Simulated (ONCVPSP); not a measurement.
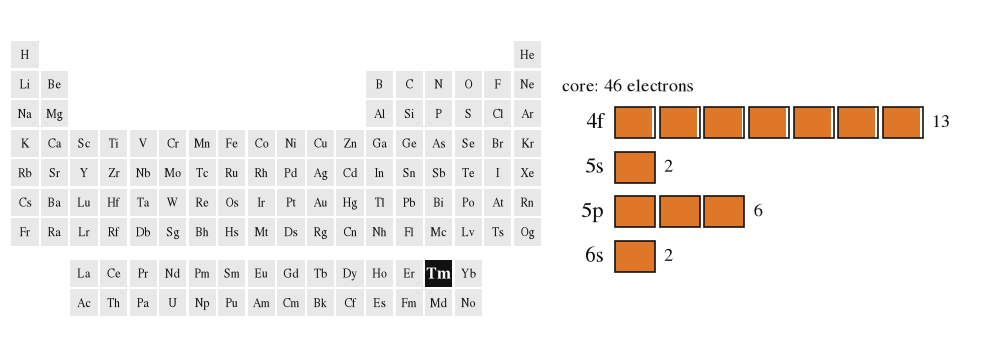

Left, the place of thulium in the periodic table; right, the valence shells of the reference configuration: a box for each of the 2l + 1 orbitals, shaded by the share of the shell that is filled, with the electron count at the right.

## Pseudopotential generation for Tm (part 1 of 2)

- system: thulium (Tm, Z = 69), core [Kr] 4d10, reference valence 4f13 5s2 5p6 6s2, valence charge 23.
- method: ONCV potential, PBE, fully relativistic, made with ONCVPSP 4.0.1

### The input
```
# ATOM AND REFERENCE CONFIGURATION
# atsym  z   nc   nv     iexc    psfile
  Tm 69.00    9    4        4      upf
#
#   n    l    f
    1    0    2.00
    2    0    2.00
    2    1    6.00
    3    0    2.00
    3    1    6.00
    3    2   10.00
    4    0    2.00
    4    1    6.00
    4    2   10.00
    4    3   13.00
    5    0    2.00
    5    1    6.00
    6    0    2.00
#
# PSEUDOPOTENTIAL AND OPTIMIZATION
# lmax
    3
#
#   l,   rc,      ep,       ncon, nbas, qcut
    0    1.90    0.00    4    7    6.60
    1    1.95    0.00    4    7    8.10
    2    1.75    0.37    4    8    6.10
    3    1.00    0.00    5    9   17.70
#
# LOCAL POTENTIAL
# lloc, lpopt,  rc(5),   dvloc0
    4    5    0.95    0.00
#
# VANDERBILT-KLEINMAN-BYLANDER PROJECTORs
# l, nproj, debl
    0    2    0.90
    1    2    1.70
    2    3    1.60
    3    1    0.30
#
# MODEL CORE CHARGE
# icmod, fcfact, rcfact
    3    6.00    1.05
#
# LOG DERIVATIVE ANALYSIS
# epsh1, epsh2, depsh
   -3.00    5.00    0.02
#
# OUTPUT GRID
# rlmax, drl
    6.00    0.01
#
# TEST CONFIGURATIONS
# ncnf
    4
# nvcnf
#   n    l    f
    4
    4    3   13.00
    5    0    2.00
    5    1    6.00
    6    0    1.00
#
    4
    4    3   13.00
    5    0    2.00
    5    1    6.00
    6    0    0.00
#
    4
    4    3   12.00
    5    0    2.00
    5    1    6.00
    6    0    0.00
#
    4
    4    3   13.00
    5    0    2.00
    5    1    6.00
    6    0    1.50
#
```

Command:
```bash
oncvpspr.x < Tm.dat > Tm.out
```

### The program's output (extracts)
```
ONCVPSP  (Optimized Norm-Conservinng Vanderbilt PSeudopotential)
relativistic version 4.0.1

#   n    l    f        energy (Ha)
    1    0    2.00    -2.1762714D+03
    2    0    2.00    -3.6694832D+02
    2    1    6.00    -3.1369894D+02    -3.4972295D+02
    3    0    2.00    -8.2466871D+01
    3    1    6.00    -6.7288305D+01    -7.4895281D+01
    3    2   10.00    -5.2724840D+01    -5.4387095D+01
    4    0    2.00    -1.6245128D+01
    4    1    6.00    -1.1484617D+01    -1.3201389D+01
    4    2   10.00    -6.1692723D+00    -6.4815490D+00
    4    3   13.00    -9.4333402D-02    -1.3826955D-01
    5    0    2.00    -1.9578085D+00
    5    1    6.00    -9.2892886D-01    -1.1385494D+00
    6    0    2.00    -1.4247591D-01

Reference configufation results
  iterations    43
  all-electron total energy (Ha)   -1.35821648D+04

Begin loop to  construct optimized pseudo wave functions
and semi-local pseudopoentials for all angular momenta

Calculating optimized projector #   1

 for l=   0

    Fraction of norm inside rc  0.931937
    Optimizing pswf for qcut=   6.60 a_B^-1,  ecut=  21.80 Ha
    Residual kinetic energy error=  2.17D-06 Ha

    Energy error per electron        Cutoff
         Ha          eV             Ha
         0.01000     0.27211       11.51
         0.00100     0.02721       15.33
         0.00010     0.00272       18.01
         0.00001     0.00027       20.16

Calculating optimized projector #   2

 for l=   0

    Fraction of norm inside rc  0.041676
    Optimizing pswf for qcut=   6.60 a_B^-1,  ecut=  21.80 Ha
    Residual kinetic energy error=  1.80D-06 Ha

    Energy error per electron        Cutoff
         Ha          eV             Ha
         0.01000     0.27211        7.64
         0.00100     0.02721       13.30
         0.00010     0.00272       17.03
         0.00001     0.00027       19.78

   Wellstate for l =  1  n =  7 kap= -2
     eigenvalue =   0.7711
     asymptotic potential =   1.2711
     half-point radius =  5.6638

Calculating optimized projector #   1

 for l=   1

    Fraction of norm inside rc  0.815173
    Optimizing pswf for qcut=   8.10 a_B^-1,  ecut=  32.77 Ha
    Residual kinetic energy error=  6.80D-08 Ha

    Energy error per electron        Cutoff
         Ha          eV             Ha
         0.01000     0.27211        9.22
         0.00100     0.02721       17.46
         0.00010     0.00272       21.99
         0.00001     0.00027       25.40

Calculating optimized projector #   2

 for l=   1

    Fraction of norm inside rc  0.064025
    Optimizing pswf for qcut=   8.10 a_B^-1,  ecut=  32.77 Ha
    Residual kinetic energy error=  3.99D-08 Ha

    Energy error per electron        Cutoff
         Ha          eV             Ha
         0.01000     0.27211        5.62
         0.00100     0.02721       16.18
         0.00010     0.00272       21.81
         0.00001     0.00027       25.74

   Wellstate for l =  1  n =  7 kap=  1
     eigenvalue =   0.5615

Calculating optimized projector #   1

 for l=   1

    Fraction of norm inside rc  0.872451
    Optimizing pswf for qcut=   8.10 a_B^-1,  ecut=  32.77 Ha
    Residual kinetic energy error=  6.60D-08 Ha

    Energy error per electron        Cutoff
         Ha          eV             Ha
         0.01000     0.27211        7.06
         0.00100     0.02721       16.14
         0.00010     0.00272       21.45
         0.00001     0.00027       25.06

Calculating optimized projector #   2

 for l=   1

    Fraction of norm inside rc  0.065779
    Optimizing pswf for qcut=   8.10 a_B^-1,  ecut=  32.77 Ha
    Residual kinetic energy error=  5.78D-08 Ha

    Energy error per electron        Cutoff
         Ha          eV             Ha
         0.01000     0.27211        6.15
         0.00100     0.02721       14.99
         0.00010     0.00272       21.63
         0.00001     0.00027       25.82

WARNING wellstate: moderately localized bound state found for n= 5 l=  2
WARNING scattering state with energy  0.05000000
WARNING will be used for the first projector

   Wellstate for l =  2  n =  5 kap= -3
     eigenvalue =   0.0500
     asymptotic potential =   0.5500
     half-point radius =  4.2742

   Wellstate for l =  2  n =  6 kap= -3
     eigenvalue =   1.6500
     asymptotic potential =   2.1500
     half-point radius =  3.0258

   Wellstate for l =  2  n =  7 kap= -3
     eigenvalue =   3.2500
     asymptotic potential =   3.7500
     half-point radius =  3.3226

Calculating optimized projector #   1

 for l=   2

    Fraction of norm inside rc  0.276796
    Optimizing pswf for qcut=   6.10 a_B^-1,  ecut=  18.62 Ha
    Residual kinetic energy error=  5.18D-06 Ha

    Energy error per electron        Cutoff
         Ha          eV             Ha
         0.01000     0.27211        7.08
         0.00100     0.02721        9.87
         0.00010     0.00272       12.12
         0.00001     0.00027       14.67

Calculating optimized projector #   2

 for l=   2

    Fraction of norm inside rc  0.232913
    Optimizing pswf for qcut=   6.10 a_B^-1,  ecut=  18.62 Ha
    Residual kinetic energy error=  2.18D-05 Ha

    Energy error per electron        Cutoff
         Ha          eV             Ha
         0.01000     0.27211        8.71
         0.00100     0.02721       11.70
         0.00010     0.00272       14.62
         0.00001     0.00027       49.83

Calculating optimized projector #   3

 for l=   2

    Fraction of norm inside rc  0.114151
    Optimizing pswf for qcut=   6.10 a_B^-1,  ecut=  18.62 Ha
    Residual kinetic energy error=  4.94D-04 Ha

    Energy error per electron        Cutoff
         Ha          eV             Ha
         0.01000     0.27211        9.65
         0.00100     0.02721       13.77
         0.00010     0.00272       66.93
         0.00001     0.00027      120.56

   Wellstate for l =  2  n =  5 kap=  2
     eigenvalue =   0.3700

   Wellstate for l =  2  n =  6 kap=  2
     eigenvalue =   1.6360

   Wellstate for l =  2  n =  7 kap=  2
     eigenvalue =   3.2293

Calculating optimized projector #   1

 for l=   2

    Fraction of norm inside rc  0.296553
    Optimizing pswf for qcut=   6.10 a_B^-1,  ecut=  18.62 Ha
    Residual kinetic energy error=  4.22D-06 Ha

    Energy error per electron        Cutoff
         Ha          eV             Ha
         0.01000     0.27211        7.52
         0.00100     0.02721       10.43
         0.00010     0.00272       12.83
         0.00001     0.00027       14.93

Calculating optimized projector #   2

 for l=   2

    Fraction of norm inside rc  0.234714
    Optimizing pswf for qcut=   6.10 a_B^-1,  ecut=  18.62 Ha
    Residual kinetic energy error=  1.53D-05 Ha

    Energy error per electron        Cutoff
         Ha          eV             Ha
         0.01000     0.27211        9.14
         0.00100     0.02721       12.35
         0.00010     0.00272       15.18
         0.00001     0.00027       29.81

Calculating optimized projector #   3

 for l=   2

    Fraction of norm inside rc  0.114881
    Optimizing pswf for qcut=   6.10 a_B^-1,  ecut=  18.62 Ha
    Residual kinetic energy error=  2.84D-04 Ha

    Energy error per electron        Cutoff
         Ha          eV             Ha
         0.01000     0.27211        9.99
         0.00100     0.02721       13.76
         0.00010     0.00272       50.25
         0.00001     0.00027      117.92

Calculating optimized projector #   1

 for l=   3

    Fraction of norm inside rc  0.748641
    Optimizing pswf for qcut=  17.70 a_B^-1,  ecut= 156.61 Ha
    Residual kinetic energy error=  2.05D-04 Ha

    Energy error per electron        Cutoff
         Ha          eV             Ha
         0.01000     0.27211      123.96
         0.00100     0.02721      140.80
         0.00010     0.00272      450.78

Calculating optimized projector #   1

 for l=   3

    Fraction of norm inside rc  0.763381
    Optimizing pswf for qcut=  17.70 a_B^-1,  ecut= 156.61 Ha
    Residual kinetic energy error=  1.32D-04 Ha

    Energy error per electron        Cutoff
         Ha          eV             Ha
         0.01000     0.27211      124.08
         0.00100     0.02721      140.10
         0.00010     0.00272      190.73

Construct Vanderbilt / Kleinmman-Bylander projectors

B matrix Hermiticity error, ll=  0  kap= -1
   1   2    1.5764D-04

  Orthonormal projector coefficients  1.6924E+01  1.4898E+00

B matrix Hermiticity error, ll=  1  kap= -2
   1   2   -1.5085D-04

  Orthonormal projector coefficients  1.2949E+01  1.1667E+00

B matrix Hermiticity error, ll=  1  kap=  1
   1   2   -1.7873D-04

  Orthonormal projector coefficients  1.2902E+01  1.2170E+00

B matrix Hermiticity error, ll=  2  kap= -3
   1   2    1.5122D-04
   1   3   -2.4964D-04
   2   3    1.6009D-04

  Orthonormal projector coefficients  2.1155E+01  6.8704E+00  5.2206E-01

B matrix Hermiticity error, ll=  2  kap=  2
   1   2    1.5662D-04
   1   3   -2.5785D-04
   2   3    1.6281D-04

  Orthonormal projector coefficients  1.5049E+01  6.4374E+00  5.2611E-01

 Orthonormal scalar projector coefficients, l =  1
  1.2914E+01  1.1935E+00  9.0783E-03  1.1485E-04

 Orthonormal spin-orbit projector coefficients, l =  1
 -7.0858E-01  6.6552E-01  4.3417E-02 -3.1395E-03

 Orthonormal scalar projector coefficients, l =  2
  1.8581E+01  6.7771E+00  5.3818E-01  3.4286E-02  2.3577E-03  3.9517E-06

 Orthonormal spin-orbit projector coefficients, l =  2
  2.9030E+00 -2.8958E-01 -8.5251E-02  7.2532E-02  1.3337E-02 -9.2521E-05

 Orthonormal scalar projector coefficients, l =  3
 -2.1756E+01 -1.9671E-05

 Orthonormal spin-orbit projector coefficients, l =  3
  4.7691E-02 -2.9913E-03

Model core correction analysis
  based on d2Exc/dn_idn_j

d2excae - all-electron derivatives

   -1.711026D-02   -9.584832D-03   -7.093646D-03   -1.002541D-03
   -9.584763D-03   -2.003626D-02   -1.714386D-02   -1.108665D-03
   -7.093593D-03   -1.714386D-02   -1.733143D-02   -2.248098D-03
   -1.002364D-03   -1.108461D-03   -2.247447D-03   -2.547035D-02

d2excps - pseudofunction derivatives with no core correction

   -3.805897D-02   -1.737745D-02   -1.134058D-02   -1.573756D-03
   -1.737737D-02   -2.541206D-02   -2.258482D-02   -1.374980D-03
   -1.134045D-02   -2.258476D-02   -2.343946D-02   -2.734921D-03
   -1.573541D-03   -1.374588D-03   -2.733928D-03   -2.759838D-02

rms 2nd derivative error    6.743431E-03

rmatch, rhocmatch    0.7576   28.3163

Teter function model core charge with specified parameters

d2excps - pseudofunction derivatives with core correction

   -2.985741D-02   -1.577122D-02   -1.082768D-02   -1.447904D-03
   -1.577108D-02   -2.500427D-02   -2.241869D-02   -1.338969D-03
   -1.082753D-02   -2.241862D-02   -2.339033D-02   -2.718685D-03
   -1.447682D-03   -1.338569D-03   -2.717692D-03   -2.759538D-02

rms 2nd derivative error    4.933410E-03

Pseudoatom total energy -215.446168

Diagnostic tests using Vanderbilt-Kleinman-Bylander pseudopotentials
  relativistic with J = L +/- 1/2 projectors

   l  kap   rcore       rmatch      e in        delta e    norm test   slope test

   0  -1   1.9033063   1.9610948  -1.9578085   0.0000025   1.0001721   1.0001680
   0  -1   1.9033063   1.9610948  -0.1424759   0.0000020   1.0000316   1.0000255

   1  -2   1.9610948   2.0206379  -0.9289289  -0.0000034   1.0000948   1.0001061
   1   1   1.9610948   2.0206379  -1.1385494  -0.0000004   1.0001138   1.0001142
   1  -2   1.9610948   2.0206379   0.7710711   0.0000105   1.0002937   1.0002937
   1   1   1.9610948   2.0206379   0.7383887   0.0000168   1.0002732   1.0002732

   2  -3   1.7503986   1.8035445   0.0500000   0.0000062   1.0001322   1.0001322
   2   2   1.7503986   1.8035445   0.0360335   0.0000103   1.0001334   1.0001334
   2  -3   1.7503986   1.8035445   1.6500000   0.0000058   1.0002501   1.0002501
   2   2   1.7503986   1.8035445   1.6293082   0.0000057   1.0002530   1.0002530
   2  -3   1.7503986   1.8035445   3.2500000   0.0000197   1.0003654   1.0003654
   2   2   1.7503986   1.8035445   3.2338509   0.0000248   1.0003644   1.0003644

   3  -4   1.0035171   1.0339860  -0.0943334  -0.0000121   1.0000139   1.0000695
   3   3   1.0035171   1.0339860  -0.1382696   0.0000887   1.0000496   0.9998813

Diagnostic tests using Vanderbilt-Kleinman-Bylander pseudopotentials
  relativistic with scalar and spin-orbit non-local projectors

   l  kap   rcore       rmatch      e in        delta e    norm test   slope test

   0  -1   1.9033063   1.9610948  -1.9578085   0.0000025   1.0001721   1.0001680
   0  -1   1.9033063   1.9610948  -0.1424759   0.0000020   1.0000316   1.0000255

   1  -2   1.9610948   2.0206379  -0.9289289  -0.0004805   1.0001952   0.9997447
   1   1   1.9610948   2.0206379  -1.1385494  -0.0004547   1.0001829   0.9998615
   1  -2   1.9610948   2.0206379   0.7710711  -0.0001933   1.0001444   1.0001444
   1   1   1.9610948   2.0206379   0.7383887  -0.0000339   1.0001969   1.0001969

   2  -3   1.7503986   1.8035445   0.0500000  -0.0002523   1.0000882   1.0000882
   2   2   1.7503986   1.8035445   0.0360335  -0.0002424   1.0000874   1.0000874
   2  -3   1.7503986   1.8035445   1.6500000  -0.0000767   1.0001934   1.0001934
   2   2   1.7503986   1.8035445   1.6293082  -0.0000674   1.0001972   1.0001972
   2  -3   1.7503986   1.8035445   3.2500000   0.0000107   1.0003906   1.0003906
   2   2   1.7503986   1.8035445   3.2338509   0.0000063   1.0003993   1.0003993

   3  -4   1.0035171   1.0339860  -0.0943334  -0.0000117   1.0000140   1.0000699
   3   3   1.0035171   1.0339860  -0.1382696   0.0000890   1.0000496   0.9998817

Ghost test for J = L + 1/2

 Testing for bound ghosts
   n   l    E NL Schr. Eq   E Basis Diag.   E Cutoff

       0                       -5.071595     52.48  WARNING - GHOST(-)
   1   0       -1.957806       -1.957791     52.48
   2   0       -0.142474       -0.081846     52.48

   2   1       -0.928932       -0.928890     58.12

   3   2       -0.026659        0.025802    144.17

   4   3       -0.094346       -0.084276    386.01

 Testing for highly-localized positive-energy ghosts
       l    <radius>/rc     E Basis Diag.   E Cutoff

       1        0.347519        4.262309     58.12  WARNING - GHOST(+)

       2        0.991682        9.733631    144.17  WARNING - GHOST(+)

Ghost test for J = L - 1/2

 Testing for bound ghosts
   n   l    E NL Schr. Eq   E Basis Diag.   E Cutoff

       0                       -5.071595     52.48  WARNING - GHOST(-)
   1   0       -1.957806       -1.957791     52.48
   2   0       -0.142474       -0.081846     52.48

   2   1       -1.138550       -1.138534     58.12

   3   2       -0.033366        0.012894    144.17

   4   3       -0.138181       -0.129637    386.01

 Testing for highly-localized positive-energy ghosts
       l    <radius>/rc     E Basis Diag.   E Cutoff

       1        0.975538        5.005253     58.12  WARNING - GHOST(+)

Test configuration 0

   n   l kap    f        eae           eps        diff
   1   0  -1  2.0000-2176.27137391
   2   0  -1  2.0000 -366.94832376
   2   1  -2  4.0000 -313.69894441
   2   1   1  2.0000 -349.72294932
   3   0  -1  2.0000  -82.46687114
   3   1  -2  4.0000  -67.28830524
   3   1   1  2.0000  -74.89528068
   3   2  -3  6.0000  -52.72484026
   3   2   2  4.0000  -54.38709485
   4   0  -1  2.0000  -16.24512798
   4   1  -2  4.0000  -11.48461661
   4   1   1  2.0000  -13.20138910
   4   2  -3  6.0000   -6.16927233
   4   2   2  4.0000   -6.48154905
   4   3  -4  7.4286   -0.09433340   -0.09434552   -1.21E-05
   4   3   3  5.5714   -0.13826955   -0.13818090    8.87E-05
   5   0  -1  2.0000   -1.95780847   -1.95780596    2.51E-06
   5   1  -2  4.0000   -0.92892886   -0.92893228   -3.42E-06
   5   1   1  2.0000   -1.13854938   -1.13854980   -4.20E-07
   6   0  -1  2.0000   -0.14247591   -0.14247393    1.98E-06

    Total energies and differences
      AE_ref= -1.35821648E+04  AE_tst= -1.35821648E+04  dif=  0.00E+00
      PS_ref= -2.15446168E+02  PS_tst= -2.15446168E+02  dif=  8.84E-11
      PSP excitation error= -8.84E-11

Test configuration 1

   n   l kap    f        eae           eps        diff
   1   0  -1  2.0000-2176.51648336
   2   0  -1  2.0000 -367.19235470
   2   1  -2  4.0000 -313.94308867
   2   1   1  2.0000 -349.96721180
   3   0  -1  2.0000  -82.70949988
   3   1  -2  4.0000  -67.53094164
   3   1   1  2.0000  -75.13798850
   3   2  -3  6.0000  -52.96761168
   3   2   2  4.0000  -54.62989730
   4   0  -1  2.0000  -16.48826974
   4   1  -2  4.0000  -11.72803763
   4   1   1  2.0000  -13.44460638
   4   2  -3  6.0000   -6.41295341
   4   2   2  4.0000   -6.72515949
   4   3  -4  7.4286   -0.33854197   -0.33849607    4.59E-05
   4   3   3  5.5714   -0.38252756   -0.38238568    1.42E-04
   5   0  -1  2.0000   -2.20486330   -2.20456239    3.01E-04
   5   1  -2  4.0000   -1.17534281   -1.17523373    1.09E-04
   5   1   1  2.0000   -1.38539496   -1.38523152    1.63E-04
   6   0  -1  1.0000   -0.33683521   -0.33677348    6.17E-05

    Total energies and differences
      AE_ref= -1.35821648E+04  AE_tst= -1.35819260E+04  dif=  2.39E-01
      PS_ref= -2.15446168E+02  PS_tst= -2.15208756E+02  dif=  2.37E-01
      PSP excitation error=  1.34E-03

Test configuration 2

   n   l kap    f        eae           eps        diff
   1   0  -1  2.0000-2176.80534262
   2   0  -1  2.0000 -367.47904246
   2   1  -2  4.0000 -314.22992846
   2   1   1  2.0000 -350.25425588
   3   0  -1  2.0000  -82.99391110
   3   1  -2  4.0000  -67.81535913
   3   1   1  2.0000  -75.42252133
   3   2  -3  6.0000  -53.25223704
   3   2   2  4.0000  -54.91457200
   4   0  -1  2.0000  -16.77347733
   4   1  -2  4.0000  -12.01365999
   4   1   1  2.0000  -13.72992411
   4   2  -3  6.0000   -6.69894427
   4   2   2  4.0000   -7.01104741
   4   3  -4  7.4286   -0.62490684   -0.62500003   -9.32E-05
   4   3   3  5.5714   -0.66897463   -0.66898356   -8.94E-06
   5   0  -1  2.0000   -2.49479214   -2.49415718    6.35E-04
   5   1  -2  4.0000   -1.46272405   -1.46251223    2.12E-04
   5   1   1  2.0000   -1.67409132   -1.67376182    3.29E-04
   6   0  -1  0.0000   -0.55358117   -0.55358117    0.00E+00

    Total energies and differences
      AE_ref= -1.35821648E+04  AE_tst= -1.35814810E+04  dif=  6.84E-01
      PS_ref= -2.15446168E+02  PS_tst= -2.14764140E+02  dif=  6.82E-01
      PSP excitation error=  1.73E-03

Test configuration 3

psatom_r: WARNING lschvkbb convergence error n,l,kap,iter=   4   3  -4


ea(ii),et,emin,emax -9.434552E-02 -1.037801E-01 -1.037801E-01 -1.037801E-01

psatom_r: WARNING lschvkbb convergence error n,l,kap,iter=   4   3  -4


ea(ii),et,emin,emax -9.434552E-02 -8.491097E-02 -8.491097E-02 -8.491097E-02

psatom_r: WARNING lschvkbb convergence error n,l,kap,iter=   1   0  -1


ea(ii),et,emin,emax -1.972049E+00 -2.169254E+00 -2.169254E+00 -2.169254E+00

psatom_r: WARNING lschvkbb convergence error n,l,kap,iter=   2   1  -2


ea(ii),et,emin,emax -9.416620E-01 -8.474958E-01 -8.474958E-01 -8.474958E-01

psatom_r: WARNING lschvkbb convergence error n,l,kap,iter=   2   0  -1


ea(ii),et,emin,emax -1.496064E-01 -1.645670E-01 -1.645670E-01 -1.645670E-01
run_config_r: WARNING for fully non-local PS atom,
 WARNING no output for configuration 4

Test configuration 4

   n   l kap    f        eae           eps        diff
   1   0  -1  2.0000-2176.38784329
   2   0  -1  2.0000 -367.06440796
   2   1  -2  4.0000 -313.81508114
   2   1   1  2.0000 -349.83913362
   3   0  -1  2.0000  -82.58236688
   3   1  -2  4.0000  -67.40380521
   3   1   1  2.0000  -75.01081065
   3   2  -3  6.0000  -52.84039876
   3   2   2  4.0000  -54.50266653
   4   0  -1  2.0000  -16.36084754
   4   1  -2  4.0000  -11.60045871
   4   1   1  2.0000  -13.31714201
   4   2  -3  6.0000   -6.28523036
   4   2   2  4.0000   -6.59747589
   4   3  -4  7.4286   -0.21056117   -0.21050457    5.66E-05
   4   3   3  5.5714   -0.25451803   -0.25436229    1.56E-04
   5   0  -1  2.0000   -2.07533592   -2.07517384    1.62E-04
   5   1  -2  4.0000   -1.04631065   -1.04624297    6.77E-05
   5   1   1  2.0000   -1.25606077   -1.25596530    9.55E-05
   6   0  -1  1.5000   -0.23633709   -0.23630128    3.58E-05

    Total energies and differences
      AE_ref= -1.35821648E+04  AE_tst= -1.35820695E+04  dif=  9.53E-02
      PS_ref= -2.15446168E+02  PS_tst= -2.15351771E+02  dif=  9.44E-02
      PSP excitation error=  8.65E-04
```

(Continued in part 2.) Outcome of the run: generated, with a ghost state.

The ONCVPSP run behind this needed 6.3 s (wall time) on one thread (processor not recorded).
